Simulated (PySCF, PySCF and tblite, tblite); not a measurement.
# nido-2,3-C2B4H8 (Me for H, site c on C) (C3H10B4): a path driven as a shift of bonds, and NMR exchange, part 2 of 2

PySCF and tblite. Atoms count from 0. Earlier steps stand in the parts before.

## 9. Shieldings, start: PBE0/pcSseg-1

Job settings and geometry (Å):

```
{"job": {"kind": "nmr", "xc": "PBE0", "basis": "pcSseg-1", "pop": false}, "charge": 0, "multiplicity": 1}
C     -0.992077    -0.670959     0.239806
B     -1.316601     0.454683     1.201430
B      0.766694     0.876334    -0.589830
B     -0.061673     1.706790     0.802582
B      0.433824     0.073257     0.992206
C      0.065411    -0.469269    -0.685756
H     -1.367614    -1.683026     0.352724
H     -2.013982     0.347824     2.137219
H      1.784538     1.127143    -1.115555
H      0.262181     2.666435     1.393621
H      1.154756    -0.530443     1.684895
C      0.572222    -1.639161    -1.484629
H      0.417546    -2.585772    -0.966122
H      1.632119    -1.530591    -1.705100
H      0.038212    -1.687725    -2.435455
H     -1.394130     1.640604     0.693875
H      0.011566     1.915917    -0.525822
```

The log of the run:

```text
coarse grid: 13808 points
cycle   1  E = -219.3485133994  dE =  1.239e+00  |g| = 3.714e-01  |ddm| = 3.615e+00
cycle   2  E = -219.3519743820  dE = -3.461e-03  |g| = 3.755e-01  |ddm| = 8.893e-01
cycle   3  E = -219.3929392896  dE = -4.096e-02  |g| = 5.147e-02  |ddm| = 4.683e-01
cycle   4  E = -219.3934851390  dE = -5.458e-04  |g| = 2.555e-02  |ddm| = 8.264e-02
cycle   5  E = -219.3936467384  dE = -1.616e-04  |g| = 7.501e-03  |ddm| = 3.119e-02
cycle   6  E = -219.3936611502  dE = -1.441e-05  |g| = 2.015e-03  |ddm| = 8.571e-03
cycle   7  E = -219.3936623556  dE = -1.205e-06  |g| = 2.723e-04  |ddm| = 2.546e-03
final grid: 132176 points
cycle   8  E = -219.4266724491  dE = -5.428e-05  |g| = 8.425e-03  |ddm| = 5.044e-02
cycle   9  E = -219.4266647984  dE =  7.651e-06  |g| = 1.007e-02  |ddm| = 2.001e-02
cycle  10  E = -219.4266926489  dE = -2.785e-05  |g| = 1.262e-03  |ddm| = 1.110e-02
cycle  11  E = -219.4266930903  dE = -4.414e-07  |g| = 2.269e-04  |ddm| = 1.530e-03
cycle  12  E = -219.4266931021  dE = -1.183e-08  |g| = 9.156e-05  |ddm| = 3.237e-04
cycle  13  E = -219.4266931045  dE = -2.404e-09  |g| = 1.640e-05  |ddm| = 1.116e-04
cycle  14  E = -219.4266931046  dE = -7.191e-11  |g| = 3.956e-06  |ddm| = 2.112e-05
converged SCF energy = -219.4266931046

GIAO shielding tensors (ppm)
atom      isotropic    diamagn.    paramagn.     s11        s22        s33       span
  0 C       53.628     259.342    -205.714    -29.337     24.157    166.064    195.400
  1 B      109.352     198.299     -88.948     81.907    108.956    137.191     55.284
  2 B      110.674     197.794     -87.121     83.581    113.414    135.027     51.446
  3 B      107.156     200.071     -92.915     92.494     95.186    133.787     41.293
  4 B      158.203     203.339     -45.137    134.354    147.219    193.035     58.681
  5 C       38.671     264.249    -225.578    -51.635    -13.803    181.451    233.085
  6 H       25.202      34.055      -8.854     22.095     26.045     27.464      5.369
  7 H       27.869      29.864      -1.996     24.317     26.396     32.893      8.576
  8 H       28.023      31.280      -3.257     24.210     27.294     32.564      8.354
  9 H       27.803      28.752      -0.949     23.947     25.906     33.555      9.608
 10 H       32.724      31.478       1.246     26.362     27.439     44.373     18.011
 11 C      160.358     246.685     -86.328    140.931    150.987    189.155     48.224
 12 H       29.660      30.304      -0.644     24.837     28.421     35.721     10.885
 13 H       29.150      29.782      -0.632     23.937     28.379     35.134     11.197
 14 H       29.001      28.734       0.268     25.578     25.729     35.697     10.118
 15 H       34.524      30.819       3.705     28.491     33.874     41.208     12.718
 16 H       34.475      31.360       3.115     28.905     33.327     41.195     12.290
```

Wall time 17 s (1 thread of Arm Neoverse V2, shared host); peak memory 0.72 GiB.

In short: HOMO -7.44 eV, LUMO -0.09 eV; dipole 1.46 D.

## 10. Shieldings, saddle of leg 1: PBE0/pcSseg-1

Job settings and geometry (Å):

```
{"job": {"kind": "nmr", "xc": "PBE0", "basis": "pcSseg-1", "pop": false}, "charge": 0, "multiplicity": 1}
C     -0.998862    -0.470628     0.248456
B     -1.316693     0.617730     1.236301
B      0.275536     1.018101    -1.434967
B      0.281805     1.291249     1.615335
B      0.506989    -0.201945     1.126054
C      0.206172    -0.266149    -0.541873
H     -1.471999    -1.444488     0.206830
H     -2.235037     0.677904     1.959321
H      0.931617     1.954495    -1.183437
H      0.711656     2.136686     2.297919
H      0.951657    -1.161282     1.639904
C      0.717315    -1.502175    -1.276310
H      0.596590    -2.395563    -0.666935
H      1.774207    -1.392143    -1.515481
H      0.176769    -1.643580    -2.213255
H     -0.771586     1.763209     0.939871
H     -0.336135     1.018580    -2.437731
```

The log of the run:

```text
coarse grid: 13808 points
cycle   1  E = -219.2395138862  dE =  8.857e-01  |g| = 3.694e-01  |ddm| = 3.566e+00
cycle   2  E = -219.2316039808  dE =  7.910e-03  |g| = 4.201e-01  |ddm| = 9.364e-01
cycle   3  E = -219.2812259521  dE = -4.962e-02  |g| = 1.071e-01  |ddm| = 5.683e-01
cycle   4  E = -219.2841838802  dE = -2.958e-03  |g| = 3.818e-02  |ddm| = 1.546e-01
cycle   5  E = -219.2846097831  dE = -4.259e-04  |g| = 8.941e-03  |ddm| = 4.999e-02
cycle   6  E = -219.2846312643  dE = -2.148e-05  |g| = 3.099e-03  |ddm| = 1.308e-02
cycle   7  E = -219.2846339518  dE = -2.687e-06  |g| = 7.884e-04  |ddm| = 4.043e-03
final grid: 132176 points
cycle   8  E = -219.3191772626  dE = -5.580e-05  |g| = 8.688e-03  |ddm| = 4.580e-02
cycle   9  E = -219.3191581025  dE =  1.916e-05  |g| = 1.208e-02  |ddm| = 2.176e-02
cycle  10  E = -219.3191977150  dE = -3.961e-05  |g| = 2.333e-03  |ddm| = 1.374e-02
cycle  11  E = -219.3191994244  dE = -1.709e-06  |g| = 2.137e-04  |ddm| = 2.880e-03
cycle  12  E = -219.3191994377  dE = -1.328e-08  |g| = 8.430e-05  |ddm| = 3.375e-04
cycle  13  E = -219.3191994398  dE = -2.029e-09  |g| = 2.187e-05  |ddm| = 1.191e-04
cycle  14  E = -219.3191994399  dE = -1.244e-10  |g| = 6.185e-06  |ddm| = 2.551e-05
converged SCF energy = -219.3191994399

GIAO shielding tensors (ppm)
atom      isotropic    diamagn.    paramagn.     s11        s22        s33       span
  0 C       46.849     258.877    -212.028    -79.119     55.791    163.876    242.995
  1 B       88.718     199.927    -111.209     52.467    100.933    112.754     60.287
  2 B       10.400     193.708    -183.308    -48.742    -32.176    112.118    160.860
  3 B       24.454     200.258    -175.805   -108.514     70.280    111.594    220.108
  4 B      125.311     197.095     -71.784     67.932    142.450    165.551     97.619
  5 C       90.860     257.521    -166.660     16.282    112.171    144.128    127.845
  6 H       25.954      33.826      -7.872     21.052     27.070     29.740      8.688
  7 H       27.323      29.127      -1.804     25.224     26.581     30.165      4.941
  8 H       24.600      31.159      -6.559     18.626     25.506     29.666     11.040
  9 H       25.155      30.073      -4.918     19.223     26.041     30.201     10.978
 10 H       30.465      31.172      -0.708     26.782     29.421     35.191      8.409
 11 C      161.547     245.777     -84.229    145.604    151.494    187.543     41.939
 12 H       30.138      30.431      -0.293     26.804     29.070     34.540      7.737
 13 H       30.192      29.206       0.985     25.488     27.931     37.155     11.667
 14 H       29.742      29.487       0.256     25.249     27.468     36.510     11.262
 15 H       28.151      32.300      -4.150     14.304     33.739     36.409     22.105
 16 H       23.912      30.987      -7.074     17.320     26.479     27.938     10.618
```

Wall time 22 s (1 thread of Arm Neoverse V2, shared host); peak memory 0.79 GiB.

Key values: HOMO -7.18 eV, LUMO -2.27 eV; dipole 1.04 D.

Orbitals, density, ELF and potential are computed afterwards from the orbital file.

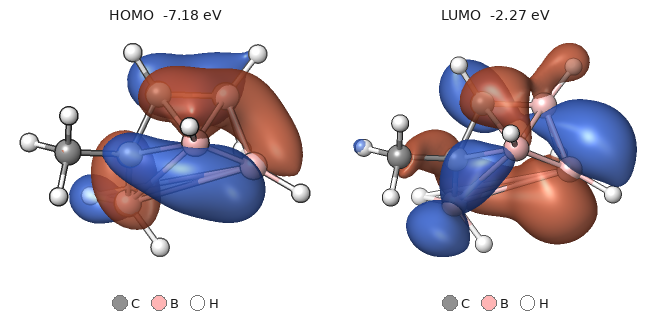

PBE0/pcSseg-1 orbitals near the gap, drawn at the value that encloses 70 % of each; the two colours are the two signs.

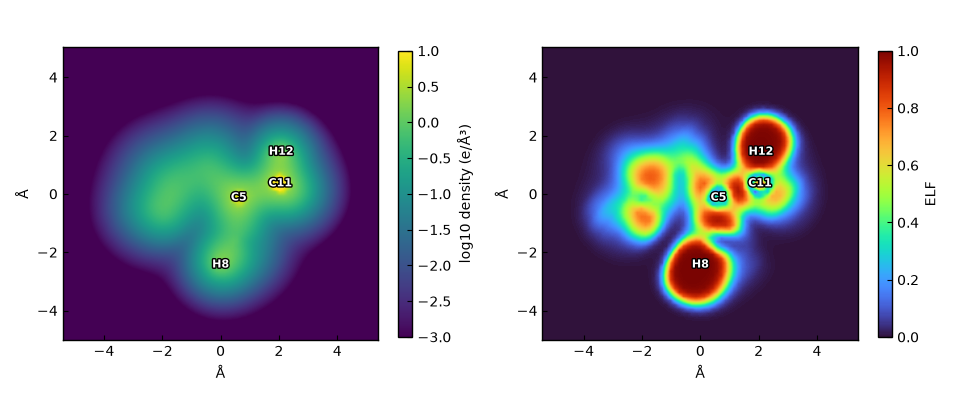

Density (left) and ELF (right) in a plane through or near 4 of the atoms.

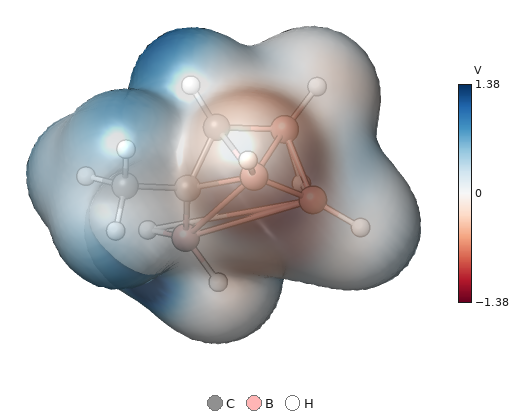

The potential that a unit positive charge feels on the 0.002 e/bohr³ surface, from -0.62 to 1.38 V.

## 11. Barriers, rates and exchange

Job settings and geometry (Å):

```
{"job": {"charge": 0, "mult": 1, "kind": "path", "motion": "shift", "what": "exchange of bridging and terminal hydrogen", "atoms": [16, 8, 2, 3], "drives": [{"terms": [["d", [16, 3], 1], ["d", [8, 3], -1]], "neg": true, "n": 14}], "study": "path", "level": {"kind": "nmr", "xc": "PBE0", "basis": "pcSseg-1"}, "fields": [100, 270, 300], "first": 0, "seed": 621, "refine": {"xc": "PBE0", "basis": "def2-SVP"}}, "charge": 0, "multiplicity": 1}
C     -0.992077    -0.670959     0.239806
B     -1.316601     0.454683     1.201430
B      0.766694     0.876334    -0.589830
B     -0.061673     1.706790     0.802582
B      0.433824     0.073257     0.992206
C      0.065411    -0.469269    -0.685756
H     -1.367614    -1.683026     0.352724
H     -2.013982     0.347824     2.137219
H      1.784538     1.127143    -1.115555
H      0.262181     2.666435     1.393621
H      1.154756    -0.530443     1.684895
C      0.572222    -1.639161    -1.484629
H      0.417546    -2.585772    -0.966122
H      1.632119    -1.530591    -1.705100
H      0.038212    -1.687725    -2.435455
H     -1.394130     1.640604     0.693875
H      0.011566     1.915917    -0.525822
```

The log of the run:

```text
stationary points (kcal/mol above the start)
  n  kind          group   xTB      DFT    lowest mode
  0  minimum      C1       0.00     0.00      92.3
  1  saddle       C1      24.92    67.56    -300.6
  2  minimum      C1      -0.00     0.00      92.0

GFN2-xTB energies: T/K, barrier G, reaction G (kcal/mol), k forward, k back (1/s)
 150.00    23.35    -0.00   5.92e-22   5.92e-22
 200.00    23.23    -0.00   3.47e-13   3.47e-13
 250.00    23.07    -0.00   7.04e-08   7.03e-08
 298.15    22.91    -0.00     0.0002     0.0002
 350.00    22.72    -0.00     0.0945     0.0943
 400.00    22.54    -0.00       8.09       8.08
 500.00    22.16    -0.00   4.28e+03   4.27e+03

PBE0/pcSseg-1 + D3(BJ) energies: T/K, barrier G, reaction G (kcal/mol), k forward, k back (1/s)
 150.00    65.99     0.00   4.45e-84   4.47e-84
 200.00    65.87     0.00   8.86e-60   8.88e-60
 250.00    65.71     0.00   3.74e-45   3.75e-45
 298.15    65.55     0.00   1.11e-35   1.11e-35
 350.00    65.36     0.00   2.24e-28   2.24e-28
 400.00    65.18     0.00   4.09e-23   4.09e-23
 500.00    64.80    -0.00   9.86e-16   9.86e-16
```

Barriers by level (kcal/mol; entropies in cal/(mol K)). Zero-point and thermal terms come from xTB in every row. ΔG‡ leaves symmetry out; the rate counts equivalent paths (a factor of 2); effective ΔG‡, where given, is the barrier that would give that rate by Eyring's equation alone:

| level | ΔE‡ | with zero-point | ΔH‡ | ΔS‡ | ΔG‡ (298 K) | ΔE of reaction | k at 298 K (1/s) | effective ΔG‡ |
| --- | --- | --- | --- | --- | --- | --- | --- | --- |
| GFN2-xTB | 24.92 | 23.46 | 23.89 | 3.3 | 22.91 | 0.00 | 0.0002 | 22.50 |
| PBE0/pcSseg-1 + D3(BJ) | 67.56 | 66.10 | 66.53 | 3.3 | 65.55 | 0.00 | 1.1e-35 | 65.14 |

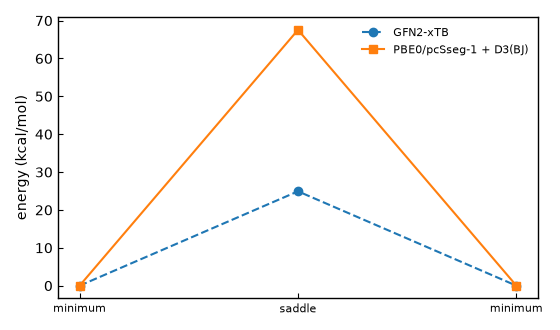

The xTB stationary points, at both levels.

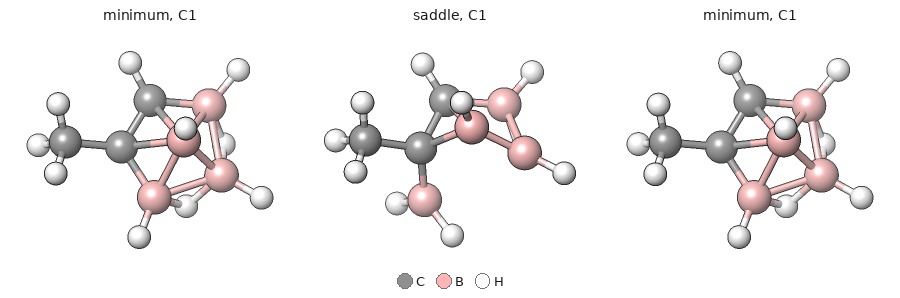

The stationary points in order.

Sites that the driver pairs across this motion, and where their lines would merge (no couplings; faster rotations or exchange between molecules can average them sooner):

| nucleus | sites: shielding (ppm) | proton frequency (MHz) | spread (Hz) | coalescence (K) | lines at 298 K |
| --- | --- | --- | --- | --- | --- |
| ¹H | H8: 28.02; H16: 34.48 | 100 | 645 | above 800 | 2 |
| ¹H | H8: 28.02; H16: 34.48 | 270 | 1742 | above 800 | 2 |
| ¹H | H8: 28.02; H16: 34.48 | 300 | 1936 | above 800 | 2 |

## 12. Summary of results

What follows sums up all 2 parts.

```
                               quantity                               value
       barrier (PBE0/pcSseg-1 + D3(BJ))  ΔE‡ 67.6, ΔG‡(298 K) 65.5 kcal/mol
                     barrier (GFN2-xTB)                   ΔE‡ 24.9 kcal/mol
                          rate at 298 K                         1.1e-35 s⁻¹
                        end of the path   the start, renumbered or mirrored
stages that failed or stayed incomplete                                   1
```

DFT puts the top 67.6 kcal/mol above the start (xTB: 24.9); the rate from the DFT barrier is 1.1e-35 s⁻¹ at 298 K. An error of 1.4 kcal/mol changes that rate tenfold. The DFT refinement failed, so xTB geometries stand.
